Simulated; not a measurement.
# SnGe3O8: the cell at several levels of theory, part 3 of 3

The system is SnGe3O8 in the rutile host structure, a generated structure that needn't be the ground state.

Plane waves. Earlier steps stand in the parts before.

### Step 4. Relaxation with PBEsol

Start: the result of step 2.

The input, input.yaml:

```yaml
crystal:
  lattice:
    - [3.2100276688, -3.2562336391, 0.0]
    - [3.2100276688, 3.2562336391, 0.0]
    - [0.0, 0.0, 5.9915755654]
  atoms:
    - { symbol: Ge, position: [0.5, 0.5, 0.243301448] }
    - { symbol: Ge, position: [0.0, 0.0, 0.0] }
    - { symbol: O, position: [0.1990605029, 0.1990605029, 0.2340349397] }
    - { symbol: O, position: [0.8009394971, 0.8009394971, 0.2340349397] }
    - { symbol: O, position: [0.6933477417, 0.3066522583, 0.0] }
    - { symbol: O, position: [0.3066522583, 0.6933477417, 0.0] }
    - { symbol: Ge, position: [0.5, 0.5, 0.756698552] }
    - { symbol: Sn, position: [0.0, 0.0, 0.5] }
    - { symbol: O, position: [0.1990605029, 0.1990605029, 0.7659650603] }
    - { symbol: O, position: [0.8009394971, 0.8009394971, 0.7659650603] }
    - { symbol: O, position: [0.6813185658, 0.3186814342, 0.5] }
    - { symbol: O, position: [0.3186814342, 0.6813185658, 0.5] }
kpoints:
  mp_grid: { grid: [6, 6, 4] }
hamiltonian:
  xc: pbesol
scf:
  occupations: { method: fermi_dirac, width: 0.02 }
relax:
  f_tol: 0.005
  cell: {}
```

The log of the run:

```text
Engine: dft, x86_64-unknown-linux-gnu
Pseudopotentials: kind: paw
Pseudopotential: Ge, paw, valence charge 14, recommended cutoff 420 eV (normal), Ge.paw
Pseudopotential: O, paw, valence charge 6, recommended cutoff 420 eV (normal), O.paw
Pseudopotential: Sn, paw, valence charge 14, recommended cutoff 420 eV (normal), Sn.paw
Functional definition: PBEsol
  exchange = pbesol_x
  correlation = pbesol_c
Crystal: 12 atoms, lattice volume = 125.255 Å³
Basis set: ecut = 420 eV, 2465 PW (Γ), exchange–correlation on 64×64×90 points (8 copies of the dense FFT grid, shifted against one another)
Bands: 64, of which v1, the nominal top of the filled ones, is band 52 counted from 1 (51 counted from 0)
Symmetry: 8 space group operations
Space group: Cmmm (ITA 65), of the structure as read, at distance tolerance 5.0e-5 Å
k-points: 39 of 144
Non-local potential: Ge, projectors of the file, l = 0: 2, l = 1: 2, l = 2: 3, l = 3: 1
Non-local potential: O, projectors of the file, l = 0: 2, l = 1: 2, l = 2: 1
Non-local potential: Sn, projectors of the file, l = 0: 2, l = 1: 2, l = 2: 2, l = 3: 2
PAW form: soft (Blöchl's): semilocal exchange-correlation on the pseudo side does not see the compensation charge
PAW frozen core: Ge, regenerated for the run's functional, and the local potential with it (the file was generated under x = pbe(κ = 0.804, μ = 0.2195149727645171), c = pbe(β = 0.06672455060314922))
PAW frozen core: O, regenerated for the run's functional, and the local potential with it (the file was generated under x = pbe(κ = 0.804, μ = 0.2195149727645171), c = pbe(β = 0.06672455060314922))
PAW frozen core: Sn, regenerated for the run's functional, and the local potential with it (the file was generated under x = pbe(κ = 0.804, μ = 0.2195149727645171), c = pbe(β = 0.06672455060314922))
PAW one-centre angular grid: Ge, 590 points (default); XC on 64 Gauss nodes
PAW one-centre angular grid: O, 110 points (default); XC on 64 Gauss nodes
PAW one-centre angular grid: Sn, 590 points (default); XC on 64 Gauss nodes
Initial density: superposition of atomic densities (neutral atoms: chi_scale 0, normalization atom), corrected by the library's trained network
Initial wavefunctions: pseudopotential atomic-orbital guess
Functional: x = pbesol(κ = 0.804, μ = 0.12345679012345678), c = pbesol(β = 0.046)
SCF iter   1: F=—  HF=-23197.014880 eV  |F-HF|=—  |Δ(HF+E_count)|=         —  Δρ=1.61e-2  dr2=2.48e-1  ethr=1.77e-3  ⟨swp⟩=6.5  Hψ=9745  notcnv=0  defer=4
preconditioner: auto → Resta (q_TF=auto, 2.645 Å⁻¹)  ε∞=3.6  [insulator: Δε(μ)=0.679 eV  Ē_g=21.128 eV  σ=0.020 eV  W_gap=1.00  n_scr=36 (ndim 8)  ℏωp=33.8 eV  f_vac=0.024  D(μ)=0.00/eV (n_scr^D=0)  ε∞_Penn≈3.6]
SCF iter   2: F=—  HF=-23196.941321 eV  |F-HF|=—  |Δ(HF+E_count)|=   7.36e-2  Δρ=2.17e-3  dr2=3.22e-3  ethr=2.39e-4  ⟨swp⟩=2.1  Hψ=3954  notcnv=0  defer=212
SCF iter   3: F=—  HF=-23196.941520 eV  |F-HF|=—  |Δ(HF+E_count)|=   1.99e-4  Δρ=1.12e-3  dr2=1.02e-3  ethr=3.10e-6  ⟨swp⟩=2.0  Hψ=4497  notcnv=0  defer=212
SCF iter   4: F=—  HF=-23196.941794 eV  |F-HF|=—  |Δ(HF+E_count)|=   2.74e-4  Δρ=4.39e-4  dr2=1.82e-4  ethr=9.76e-7  ⟨swp⟩=2.0  Hψ=3540  notcnv=0  defer=212
SCF iter   5: F=—  HF=-23196.941501 eV  |F-HF|=—  |Δ(HF+E_count)|=   2.92e-4  Δρ=1.30e-4  dr2=2.00e-5  ethr=1.75e-7  ⟨swp⟩=2.2  Hψ=4129  notcnv=0  defer=212
SCF iter   6: F=—  HF=-23196.941998 eV  |F-HF|=—  |Δ(HF+E_count)|=   4.97e-4  Δρ=5.89e-5  dr2=3.53e-6  ethr=1.92e-8  ⟨swp⟩=2.1  Hψ=3447  notcnv=0  defer=212
SCF iter   7: F=—  HF=-23196.941999 eV  |F-HF|=—  |Δ(HF+E_count)|=   1.00e-6  Δρ=1.66e-5  dr2=2.79e-7  ethr=3.40e-9  ⟨swp⟩=2.2  Hψ=4210  notcnv=0  defer=212
SCF iter   8: F=-23196.942000 eV  HF=-23196.942000 eV  |F-HF|=1.13e-8  |Δ(HF+E_count)|=   2.67e-7  Δρ=5.41e-6  dr2=3.21e-8  ethr=9.62e-11  ⟨swp⟩=4.5  Hψ=7917  notcnv=0
SCF 1 converged in 8 iterations: F = -23196.942000 eV  dr2 = 3.21e-8
relax step   1: F+E_penalty+E_count = -23196.94199967 eV  Δ(F+E_penalty+E_count) = +0.000e0 eV  max|allowed force component| = 8.490e-2 eV/Å  Δτ_max = 0.0000 Å  P = -6.783 GPa  Ω = 125.255 Å³  (8 SCF iters, dr2 threshold 1.00e-7 eV, accepted)
Crystal: 12 atoms, lattice volume = 122.628 Å³
Basis set: ecut = 420 eV, 2407 PW (Γ), exchange–correlation on 64×64×90 points (8 copies of the dense FFT grid, shifted against one another)
Initial density: handed on by an earlier stage of this run
Initial wavefunctions: those handed on with the density
iter 1 solved again at ethr=1.60e-5 eV; its pass at ethr=3.10e-3 eV (dr2=1.66e-2 eV) is discarded
SCF iter   1: F=—  HF=-23197.033757 eV  |F-HF|=—  |Δ(HF+E_count)|=         —  Δρ=4.16e-3  dr2=1.61e-2  ethr=1.60e-5  ⟨swp⟩=3.7  Hψ=9833  notcnv=0  defer=1
preconditioner: auto → Resta (q_TF=auto, 2.654 Å⁻¹)  ε∞=3.6  [insulator: Δε(μ)=1.075 eV  Ē_g=21.393 eV  σ=0.020 eV  W_gap=1.00  n_scr=36 (ndim 8)  ℏωp=34.2 eV  f_vac=0.012  D(μ)=0.00/eV (n_scr^D=0)  ε∞_Penn≈3.6]
SCF iter   2: F=—  HF=-23197.029364 eV  |F-HF|=—  |Δ(HF+E_count)|=   4.39e-3  Δρ=1.19e-3  dr2=1.35e-3  ethr=1.55e-5  ⟨swp⟩=2.1  Hψ=3902  notcnv=0
SCF iter   3: F=—  HF=-23197.029005 eV  |F-HF|=—  |Δ(HF+E_count)|=   3.58e-4  Δρ=5.69e-4  dr2=3.63e-4  ethr=1.30e-6  ⟨swp⟩=2.2  Hψ=2930  notcnv=0
SCF iter   4: F=—  HF=-23197.029436 eV  |F-HF|=—  |Δ(HF+E_count)|=   4.31e-4  Δρ=1.45e-4  dr2=2.59e-5  ethr=3.49e-7  ⟨swp⟩=2.8  Hψ=4663  notcnv=0
SCF iter   5: F=—  HF=-23197.029429 eV  |F-HF|=—  |Δ(HF+E_count)|=   6.93e-6  Δρ=5.83e-5  dr2=3.24e-6  ethr=2.49e-8  ⟨swp⟩=2.0  Hψ=4524  notcnv=0
SCF iter   6: F=-23197.029431 eV  HF=-23197.029431 eV  |F-HF|=3.51e-7  |Δ(HF+E_count)|=   1.94e-6  Δρ=3.01e-5  dr2=8.98e-7  ethr=1.15e-9  ⟨swp⟩=4.3  Hψ=7829  notcnv=0
SCF 2 converged in 6 iterations: F = -23197.029431 eV  dr2 = 8.98e-7
relax step   2: F+E_penalty+E_count = -23197.02943108 eV  Δ(F+E_penalty+E_count) = -8.743e-2 eV  max|allowed force component| = 1.285e-1 eV/Å  Δτ_max = 0.0035 Å  P = -2.237 GPa  Ω = 122.628 Å³  energy of the carried Pulay correction = +1.476e-2 eV  (6 SCF iters, dr2 threshold 1.20e-6 eV, accepted)
Crystal: 12 atoms, lattice volume = 121.252 Å³
Basis set: ecut = 420 eV, 2387 PW (Γ), exchange–correlation on 64×64×90 points (8 copies of the dense FFT grid, shifted against one another)
iter 1 solved again at ethr=5.11e-6 eV; its pass at ethr=3.10e-3 eV (dr2=5.32e-3 eV) is discarded
SCF iter   1: F=—  HF=-23197.049713 eV  |F-HF|=—  |Δ(HF+E_count)|=         —  Δρ=2.43e-3  dr2=4.94e-3  ethr=5.11e-6  ⟨swp⟩=3.5  Hψ=9910  notcnv=0  defer=1
preconditioner: auto → Resta (q_TF=auto, 2.659 Å⁻¹)  ε∞=3.6  [insulator: Δε(μ)=1.195 eV  Ē_g=21.498 eV  σ=0.020 eV  W_gap=1.00  n_scr=36 (ndim 8)  ℏωp=34.4 eV  f_vac=0.012  D(μ)=0.00/eV (n_scr^D=0)  ε∞_Penn≈3.6]
SCF iter   2: F=—  HF=-23197.048555 eV  |F-HF|=—  |Δ(HF+E_count)|=   1.16e-3  Δρ=7.72e-4  dr2=4.17e-4  ethr=4.75e-6  ⟨swp⟩=2.0  Hψ=3892  notcnv=0
SCF iter   3: F=—  HF=-23197.048831 eV  |F-HF|=—  |Δ(HF+E_count)|=   2.76e-4  Δρ=3.54e-4  dr2=1.02e-4  ethr=4.01e-7  ⟨swp⟩=2.9  Hψ=3812  notcnv=0
SCF iter   4: F=—  HF=-23197.048835 eV  |F-HF|=—  |Δ(HF+E_count)|=   4.08e-6  Δρ=9.99e-5  dr2=1.09e-5  ethr=9.84e-8  ⟨swp⟩=2.2  Hψ=4484  notcnv=0
SCF iter   5: F=—  HF=-23197.048828 eV  |F-HF|=—  |Δ(HF+E_count)|=   7.29e-6  Δρ=3.45e-5  dr2=1.31e-6  ethr=1.05e-8  ⟨swp⟩=2.0  Hψ=4524  notcnv=0
SCF iter   6: F=-23197.048828 eV  HF=-23197.048829 eV  |F-HF|=3.70e-7  |Δ(HF+E_count)|=   7.71e-7  Δρ=2.31e-5  dr2=4.95e-7  ethr=1.15e-9  ⟨swp⟩=4.0  Hψ=7651  notcnv=0
SCF 3 converged in 6 iterations: F = -23197.048828 eV  dr2 = 4.95e-7
relax step   3: F+E_penalty+E_count = -23197.04882837 eV  Δ(F+E_penalty+E_count) = -1.940e-2 eV  max|allowed force component| = 4.272e-2 eV/Å  Δτ_max = 0.0061 Å  P = +0.182 GPa  Ω = 121.252 Å³  energy of the carried Pulay correction = +2.261e-2 eV  (6 SCF iters, dr2 threshold 1.20e-6 eV, accepted)
[... 8 lines left out ...]
relax step   4: F+E_penalty+E_count = -23197.04904733 eV  Δ(F+E_penalty+E_count) = -2.190e-4 eV  max|allowed force component| = 2.389e-2 eV/Å  Δτ_max = 0.0009 Å  P = +0.068 GPa  Ω = 121.277 Å³  energy of the carried Pulay correction = +2.247e-2 eV  (4 SCF iters, dr2 threshold 7.48e-7 eV, accepted)
[... 8 lines left out ...]
relax step   5: F+E_penalty+E_count = -23197.04919025 eV  Δ(F+E_penalty+E_count) = -1.429e-4 eV  max|allowed force component| = 2.530e-2 eV/Å  Δτ_max = 0.0024 Å  P = -0.013 GPa  Ω = 121.265 Å³  energy of the carried Pulay correction = +2.254e-2 eV  (4 SCF iters, dr2 threshold 1.21e-7 eV, accepted)
[... 8 lines left out ...]
relax step   6: F+E_penalty+E_count = -23197.04922100 eV  Δ(F+E_penalty+E_count) = -3.075e-5 eV  max|allowed force component| = 2.586e-2 eV/Å  Δτ_max = 0.0012 Å  P = -0.003 GPa  Ω = 121.265 Å³  energy of the carried Pulay correction = +2.254e-2 eV  (5 SCF iters, dr2 threshold 4.00e-8 eV, accepted)
[... 8 lines left out ...]
relax step   7: F+E_penalty+E_count = -23197.04923893 eV  Δ(F+E_penalty+E_count) = -1.793e-5 eV  max|allowed force component| = 1.680e-3 eV/Å  Δτ_max = 0.0006 Å  P = +0.000 GPa  Ω = 121.266 Å³  energy of the carried Pulay correction = +2.253e-2 eV  (4 SCF iters, dr2 threshold 4.18e-8 eV, accepted)
[... 11 lines left out ...]
relax step   8: F+E_penalty+E_count = -23197.03011577 eV  Δ(F+E_penalty+E_count) = +1.912e-2 eV  max|allowed force component| = 1.801e-3 eV/Å  Δτ_max = 0.0000 Å  P = -0.265 GPa  Ω = 121.266 Å³  stress off target by 2.79e-1 GPa  SCF on the basis re-selected at this cell (its energy is not comparable with the rows above)  (7 SCF iters)
[... 9 lines left out ...]
relax step   9: F+E_penalty+E_count = -23197.03107392 eV  Δ(F+E_penalty+E_count) = -9.582e-4 eV  max|allowed force component| = 2.476e-3 eV/Å  Δτ_max = 0.0004 Å  P = -0.002 GPa  Ω = 121.121 Å³  energy of the carried Pulay correction = +8.398e-4 eV  (4 SCF iters, dr2 threshold 1.94e-7 eV, accepted)
iter 1 solved again at ethr=3.83e-8 eV; its pass at ethr=3.10e-3 eV (dr2=3.98e-5 eV) is discarded
SCF iter   1: F=—  HF=-23197.029652 eV  |F-HF|=—  |Δ(HF+E_count)|=         —  Δρ=1.80e-5  dr2=1.45e-7  ethr=3.83e-8  ⟨swp⟩=4.0  Hψ=16913  notcnv=0
preconditioner: auto → Resta (q_TF=auto, 2.660 Å⁻¹)  ε∞=3.6  [insulator: Δε(μ)=1.183 eV  Ē_g=21.492 eV  σ=0.020 eV  W_gap=1.00  n_scr=36 (ndim 8)  ℏωp=34.4 eV  f_vac=0.013  D(μ)=0.00/eV (n_scr^D=0)  ε∞_Penn≈3.6]
SCF iter   2: F=—  HF=-23197.030105 eV  |F-HF|=—  |Δ(HF+E_count)|=   4.53e-4  Δρ=8.10e-6  dr2=3.64e-8  ethr=1.39e-10  ⟨swp⟩=2.1  Hψ=4537  notcnv=0
SCF iter   3: F=—  HF=-23197.030105 eV  |F-HF|=—  |Δ(HF+E_count)|=   1.42e-8  Δρ=4.30e-6  dr2=1.06e-8  ethr=3.50e-11  ⟨swp⟩=2.3  Hψ=3236  notcnv=0
SCF iter   4: F=—  HF=-23197.030105 eV  |F-HF|=—  |Δ(HF+E_count)|=   9.00e-9  Δρ=1.42e-6  dr2=2.19e-9  ethr=1.02e-11  ⟨swp⟩=2.0  Hψ=3384  notcnv=0
SCF iter   5: F=—  HF=-23197.030105 eV  |F-HF|=—  |Δ(HF+E_count)|=  1.78e-10  Δρ=4.84e-7  dr2=2.12e-10  ethr=2.11e-12  ⟨swp⟩=2.2  Hψ=3743  notcnv=0
SCF iter   6: F=-23197.030105 eV  HF=-23197.030105 eV  |F-HF|=0.00e0  |Δ(HF+E_count)|=  7.28e-11  Δρ=1.73e-7  dr2=2.51e-11  ethr=1.00e-12  ⟨swp⟩=4.7  Hψ=8312  notcnv=0
SCF 10 converged in 6 iterations: F = -23197.030105 eV  dr2 = 2.51e-11
relax step  10: F+E_penalty+E_count = -23197.03010492 eV  Δ(F+E_penalty+E_count) = +9.690e-4 eV  max|allowed force component| = 2.437e-3 eV/Å  Δτ_max = 0.0000 Å  P = -0.008 GPa  Ω = 121.121 Å³  stress off target by 1.14e-2 GPa  SCF on the basis re-selected at this cell (its energy is not comparable with the rows above)  (6 SCF iters)
basis re-selected at this cell: Δ(F+E_penalty+E_count) = +9.690e-4 eV, ΔP = -0.006 GPa vs the last step (what re-selecting the basis moved, of the pressure what is left beyond the Pulay correction that the steps carried, after the strain that the cell walked since its last selection, with what the two solves' SCF thresholds leave and, on support functions, any second-order correction that the steps lacked; it is no measure of the basis error at this ecutwfc). This SCF's stress stands 1.14e-2 GPa from its target on what of the cell is left free (relax.cell.stress_tol is 5.00e-2 GPa) and its largest allowed force component is 2.44e-3 eV/Å (relax.f_tol is 5.00e-3 eV/Å): within both
SCF converged after 6 iterations
Free energy (F): -23197.030105 eV
Harris-Foulkes:  -23197.030105 eV  (|F-HF|=0.00e0)
Internal energy: -23197.030105 eV  (E = F + TS)
E sigma→0 (E₀):  -23197.030105 eV
Fermi energy:    10.453660 eV
--- Per-component energies (eV) ---
  E_band       = -373.614550
  E_kinetic    = 1933.679266
  E_local      = -9789.475565  (includes V_loc(G=0)·N_el)
  E_nonlocal   = 1642.330106
  E_hartree    = 4256.055685
  E_xc         = -1181.514186
  E_vxc        = -1034.447441  (∫ρ·V_xc dr)
  E_paw        = -11257.773337  (= ΣΔE_a)
  E_vpaw       = -1637.833462  (= ΣTr[D̂ρ^β])
  E_aug_tail   = 0.021163  (compensation charges beyond the density's cutoff)
  E_ewald      = -8803.674188
  E_core_change = 3.320952  (= ΣΔE_core)
  E_smearing   = -0.000000  (= −TS)
  E_closure    = -0.000000  (closes the sum)
  Σ components = -23197.030105   (vs F -23197.030105, Δ=0.00e0)
--- Forces (eV/Å), atoms counted from 1 ---
  atom   1  Ge    -0.00000000     0.00000000    -0.00007852
  atom   2  Ge     0.00000000     0.00000000     0.00000000
  atom   3  O      0.00240343    -0.00000000    -0.00023643
  atom   4  O     -0.00240343     0.00000000    -0.00023643
  atom   5  O      0.00000000     0.00243698    -0.00000000
  atom   6  O     -0.00000000    -0.00243698     0.00000000
  atom   7  Ge     0.00000000    -0.00000000     0.00007852
  atom   8  Sn     0.00000000     0.00000000     0.00000000
  atom   9  O      0.00240343    -0.00000000     0.00023643
  atom  10  O     -0.00240343     0.00000000     0.00023643
  atom  11  O     -0.00000000     0.00002441     0.00000000
  atom  12  O      0.00000000    -0.00002441    -0.00000000
  max |Σ_I F_I| component: 7.37e-18 eV/Å
--- Stress (GPa, compression-positive) ---
       -0.011400       0.000000       0.000000
        0.000000      -0.001493      -0.000000
        0.000000      -0.000000      -0.010263
  P = ⅓ Tr σ = -0.0077 GPa (-0.077 kbar)
--- Band table (eV; the first three rows and the last of 39) ---
  k-point 0: bands = ["-14.5328", "-14.4816", "-14.4489", "-14.3515", "-14.3459", "-14.2553", "-14.2415", "-14.2059", "-14.1880", "-14.1858", "-14.1845", "-14.1716", "-14.1560", "-14.1429", "-14.1409", "-11.1249", "-11.0261", "-10.6973", "-10.3007", "-10.2867", "-10.2333", "-8.5439", "-8.2453", "-8.0679", "-7.6846", "-6.7408", "-6.7159", "-6.5167", "-0.0794", "0.6890", "1.5861", "4.1510", "4.4789", "4.7599", "4.8969", "4.9959", "5.0764", "5.1843", "5.6501", "6.0698", "6.7883", "6.8699", "7.5183", "7.5530", "7.8264", "7.8601", "8.0780", "8.1309", "8.1548", "9.0081", "9.1210", "9.8623", "11.0450", "15.2713", "15.5748", "15.9605", "15.9619", "16.6153", "19.5668", "20.0866", "20.1224", "20.5349", "20.9191", "20.9902"]
  k-point 1: bands = ["-14.5136", "-14.4506", "-14.4445", "-14.3755", "-14.3236", "-14.2891", "-14.2340", "-14.2068", "-14.1868", "-14.1846", "-14.1785", "-14.1731", "-14.1626", "-14.1556", "-14.1469", "-11.0850", "-11.0689", "-10.6153", "-10.3017", "-10.2867", "-10.2171", "-9.2724", "-7.8464", "-7.5781", "-7.5557", "-6.8892", "-6.7667", "-6.7361", "-0.2814", "0.5197", "2.5211", "4.3990", "4.4795", "4.8239", "4.9710", "5.0839", "5.0848", "5.6833", "5.7494", "5.7860", "6.2296", "6.4358", "6.8964", "6.9411", "7.2780", "7.4561", "8.3197", "8.3482", "8.5003", "8.9723", "9.1627", "9.7212", "12.0802", "14.7522", "15.8593", "16.5731", "16.7627", "17.3078", "18.7578", "19.2107", "19.9920", "20.5570", "21.1292", "21.3033"]
  k-point 2: bands = ["-14.4890", "-14.4401", "-14.3962", "-14.3852", "-14.3578", "-14.3090", "-14.2115", "-14.2072", "-14.1999", "-14.1842", "-14.1831", "-14.1750", "-14.1678", "-14.1578", "-14.1553", "-11.1098", "-11.0512", "-10.4781", "-10.3027", "-10.2867", "-10.1236", "-9.8044", "-7.4471", "-7.2588", "-7.2052", "-7.1626", "-7.1345", "-6.8889", "-0.4428", "0.4873", "4.0348", "4.2543", "4.4693", "4.7718", "4.7807", "5.1449", "5.2117", "5.8405", "6.0655", "6.1063", "6.1215", "6.1697", "6.2409", "6.3580", "6.3920", "6.5463", "8.5456", "8.6288", "8.8601", "9.0112", "9.1356", "9.4478", "13.4314", "13.8294", "16.3557", "16.9310", "18.2153", "18.3587", "18.4360", "18.4887", "18.8176", "19.6738", "21.4266", "21.5937"]
  k-point 38: bands = ["-14.4426", "-14.4280", "-14.3998", "-14.3919", "-14.3875", "-14.3598", "-14.2085", "-14.2077", "-14.2006", "-14.1945", "-14.1742", "-14.1726", "-14.1684", "-14.1596", "-14.1582", "-11.2435", "-11.1336", "-10.4534", "-10.3071", "-10.2724", "-8.8960", "-8.5278", "-8.3541", "-8.1634", "-7.6050", "-7.4294", "-7.3882", "-7.2849", "1.1196", "1.4401", "1.7419", "2.1501", "4.8479", "4.8572", "4.9281", "5.0377", "5.4241", "5.7495", "5.8335", "5.8539", "6.3029", "6.4519", "6.4606", "6.7824", "8.3713", "8.4257", "8.5225", "8.5280", "8.7114", "8.8060", "8.8619", "8.9946", "14.4125", "14.5653", "14.9172", "15.0283", "18.7222", "18.8652", "19.5885", "19.6968", "20.1738", "20.2210", "20.6508", "20.7956"]
--- Relaxed structure (8 steps of the walk, 8 accepted, 2 SCFs on fresh bases) ---
  F+E_penalty+E_count = -23197.03010492 eV   max|allowed force component| = 2.437e-3 eV/Å   (the final SCF, on the basis selected at the relaxed cell)
  cell:  # Å, volume = 121.1205 Å³
    - [3.1690145381387675, -3.213686076884451, 1.5320520755507375e-33]
    - [3.1690145381387675, 3.213686076884451, 5.684980962788707e-34]
    - [1.9603577261587767e-33, -8.86485295285035e-34, 5.946480742695977]
  atoms:
    - { symbol: Ge, position: [0.49999999999999994, 0.49999999999999994, 0.24322741595970832] }
    - { symbol: Ge, position: [2.6553020850344944e-20, 2.51656790460659e-20, 2.261930440188653e-21] }
    - { symbol: O, position: [0.19984947293714808, 0.19984947293714808, 0.23385015493356862] }
    - { symbol: O, position: [0.8001505270628517, 0.8001505270628517, 0.23385015493356862] }
    - { symbol: O, position: [0.6943894378384627, 0.30561056216153715, 2.2619304401886536e-21] }
    - { symbol: O, position: [0.30561056216153715, 0.6943894378384627, 2.261930440188653e-21] }
    - { symbol: Ge, position: [0.49999999999999994, 0.49999999999999994, 0.7567725840402916] }
    - { symbol: Sn, position: [2.6553020850344998e-20, 2.5165679046066224e-20, 0.49999999999999994] }
    - { symbol: O, position: [0.19984947293714808, 0.19984947293714808, 0.7661498450664312] }
    - { symbol: O, position: [0.8001505270628517, 0.8001505270628517, 0.7661498450664312] }
    - { symbol: O, position: [0.6815439933356314, 0.3184560066643686, 0.49999999999999994] }
    - { symbol: O, position: [0.3184560066643686, 0.6815439933356314, 0.49999999999999994] }
```

Run time: 24 s. Hardware: 1 × NVIDIA H100 80GB HBM3 with 2 threads of AMD EPYC 7R13 (Zen 3), shared host; peak host memory 1.2 GiB.

The path of the relaxation:

| step | energy change (meV/atom) | largest force (eV/Å) | pressure (GPa) | volume (Å³/atom) |
| --- | --- | --- | --- | --- |
| 1 | 0.0 | 0.0849 | -6.78 | 10.438 |
| 2 | -7.3 | 0.1285 | -2.24 | 10.219 |
| 3 | -8.9 | 0.0427 | 0.18 | 10.104 |
| 4 | -8.9 | 0.0239 | 0.07 | 10.106 |
| 5 | -8.9 | 0.0253 | -0.01 | 10.105 |
| 6 | -8.9 | 0.0259 | 0.00 | 10.105 |
| 7 | -8.9 | 0.0017 | 0.00 | 10.106 |
| 8 | -7.3 | 0.0018 | -0.27 | 10.106 |
| 9 | -7.4 | 0.0025 | 0.00 | 10.093 |
| 10 | -7.3 | 0.0024 | -0.01 | 10.093 |

Steps 8, 10 solve the same cell on a plane-wave basis chosen anew, so the energy can jump there without a move.

The table lists every geometry solved, with passes on a fresh basis, whose energies don't compare exactly with the rows above.

```
                       before   after   change
                a (Å)   6.420   6.338  -1.28 %
                b (Å)   6.512   6.427  -1.31 %
                c (Å)   5.992   5.946  -0.75 %
     volume (Å³/atom)  10.438  10.093  -3.30 %
shortest distance (Å)   1.897   1.881  -0.86 %
          space group    Cmmm    Cmmm     same
```

### Step 5. All levels compared

What follows sums up all 3 parts.

```
 level  a (Å)  b (Å)  c (Å)  volume (Å³/atom)  space group  SCF geometries
   PBE  6.420  6.512  5.992            10.438         Cmmm              10
r2SCAN  6.313  6.407  5.920             9.977         Cmmm               8
PBEsol  6.338  6.427  5.946            10.093         Cmmm              10
```

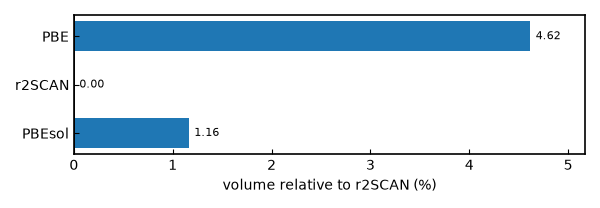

Relaxed volume of each level against r2SCAN.

In words: The first relaxation changed the volume by -3.1 % from the start. r2SCAN gives the smallest cell and PBE the largest; they differ by 4.6 % in volume, a mean of 1.5 % in length.
